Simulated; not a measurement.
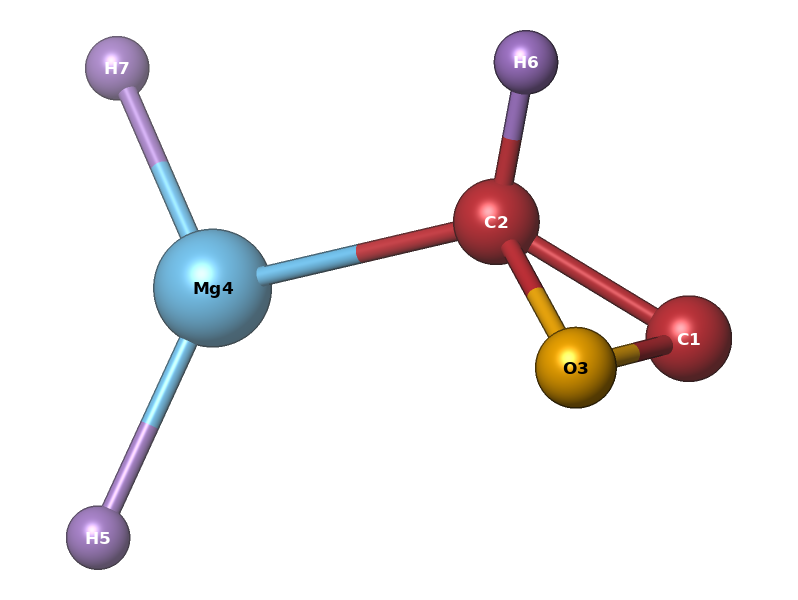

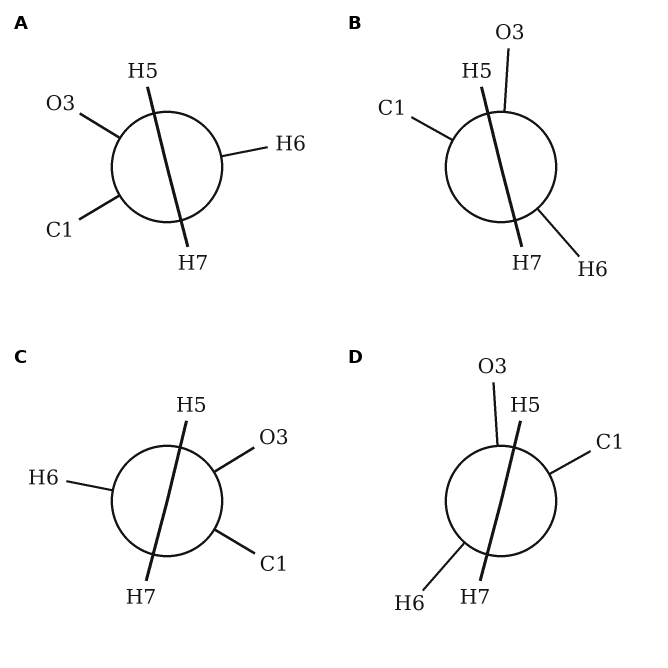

Atoms fade into the background with distance from the viewer. Bonds that would overlap in a projection are set slightly apart. Charge −1, singlet. Computed geometry: PBE0-D4/def2-TZVPD optimisation. No frequency run is at hand to confirm it as a minimum.

**Which Newman projection shows the view along Mg4–C2, with Mg4 in front?**

D. The torsion angle H5–Mg4–C2–O3 is −15°, synperiplanar.

The PBE0-D4/def2-TZVPD run behind this (7 atoms in its input) took 41 s of wall time on 2 threads of Intel Xeon at 2.7 GHz. The host was shared, so the time is rough. The program was a development build.
